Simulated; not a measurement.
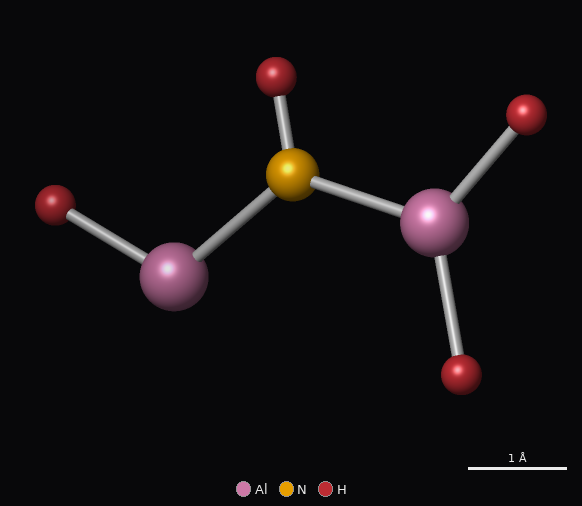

The picture shows a molecular structure as a ball-and-stick model.

State: neutral, doublet. The geometry was computed by an optimisation with PBE0-D4/def2-TZVP. No frequency run is at hand to confirm it as a minimum.

> Which formula does it have?

Al₂H₄N, 7 atoms: 2 aluminium, 4 hydrogen and 1 nitrogen.

> How many bonds of each kind are drawn?

3 Al–H, 2 Al–N, 1 N–H. Sticks follow a distance rule.

The parts below concern this one geometry. Atoms keep their numbers from picture to picture.

## Symmetry

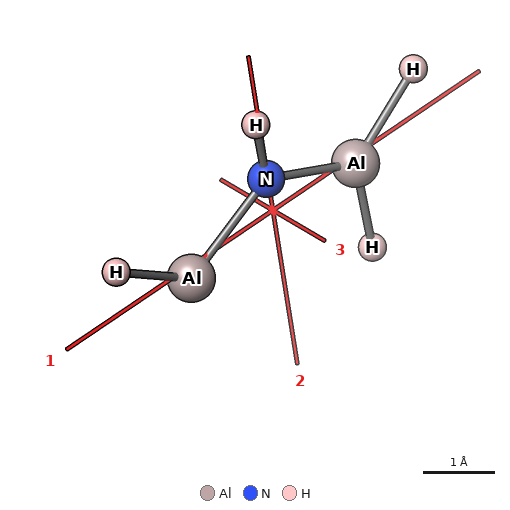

The three principal axes of inertia are drawn and numbered. Atoms fade into the background with distance from the viewer. No frequency run is at hand to confirm it as a minimum. Masses are those of the most abundant isotopes; constants are for the rigid equilibrium geometry.

> Which line is the a axis (least moment of inertia), which b and which c?

a is line 1, b is line 2, c is line 3; the moments are 13.6, 160, 173 u Å².

> What kind of rotor is it, and what are its rotational constants in cm⁻¹?

An asymmetric top (Cs): A = 1.24, B = 0.106, C = 0.0973 cm⁻¹. Ray's parameter κ is −0.99, close to the prolate limit.

## Dipole moment

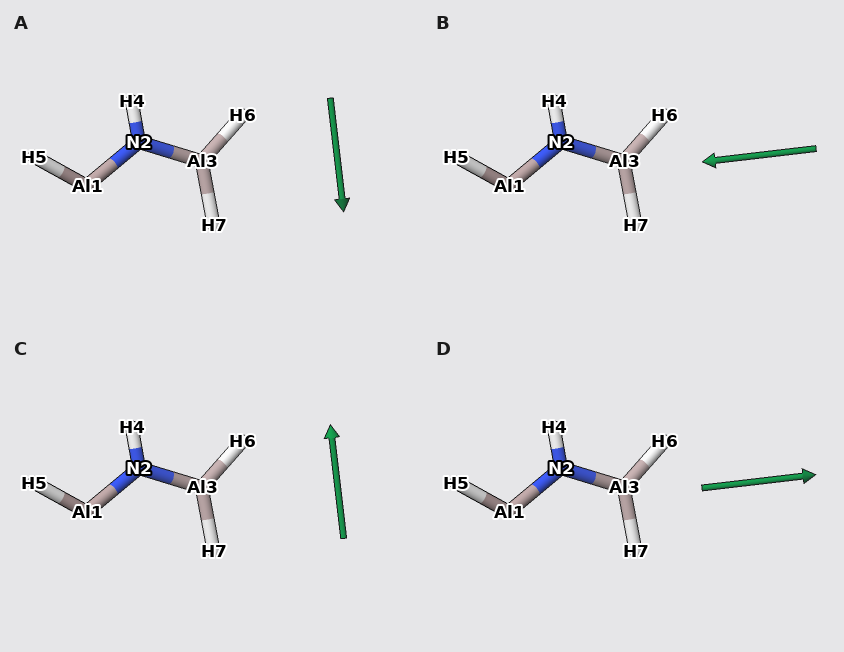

The same molecule four times, each with an arrow. No frequency run is at hand to confirm it as a minimum. Method: UKS PBE0-D4/def2-TZVP.

> Which arrow points along the dipole moment, from the negative to the positive end?

C. The dipole moment is 0.65 D; it points from the side of H7 to the side of H4 (the outermost atoms at the two ends).

## Electronic properties

No frequency run is at hand to confirm it as a minimum. Properties computed with UKS PBE0-D4/def2-TZVPP.

Predict the main results.

- HOMO energy (Kohn–Sham orbital): −5.56 eV
- ⟨S²⟩ of the determinant: 0.753
- dispersion correction: −10.9 kJ/mol

## Charges

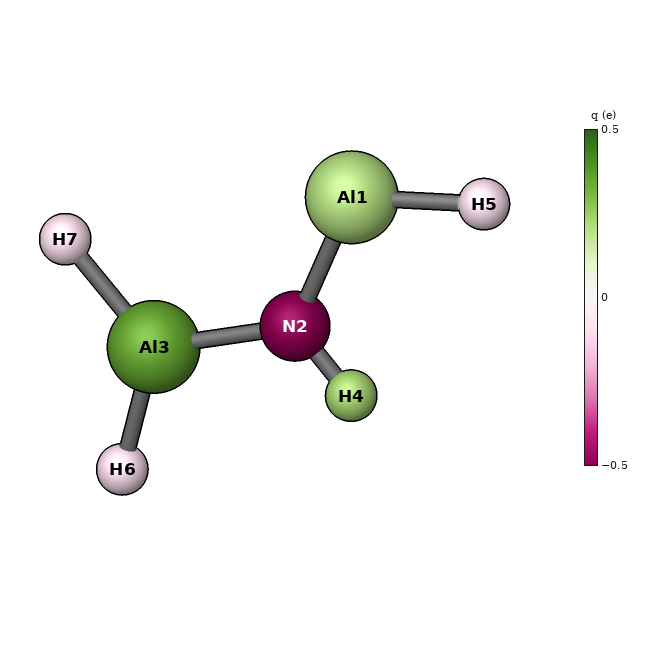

Atoms are coloured by their Mulliken charges. No frequency run is at hand to confirm it as a minimum. Method: UKS PBE0-D4/def2-TZVP.

> Which atom carries the highest charge (most positive or least negative)?

Al3 (0.34 e).

> And the lowest?

N2 (−0.50 e).

Give the Mulliken charges atom by atom.

```
atom  value (e)
 Al1       0.21
  N2      −0.50
 Al3       0.34
  H4       0.23
  H5      −0.09
  H6      −0.10
  H7      −0.09
```

Mulliken values depend strongly on the basis set and can even reverse the polarity of a bond.

Wall-clock times with 7 atoms in the input: PBE0-D4/def2-TZVPP, 4 s; PBE0-D4/def2-TZVP, 23 s. They ran on 2 threads of Arm Neoverse V1. Launch command: `dft run in.yaml --threads 2 --pin off --events-out ev --progress --plain --max-ram 4352MiB`. This isn't a like-for-like benchmark. The hosts were shared, and the program was a development build.
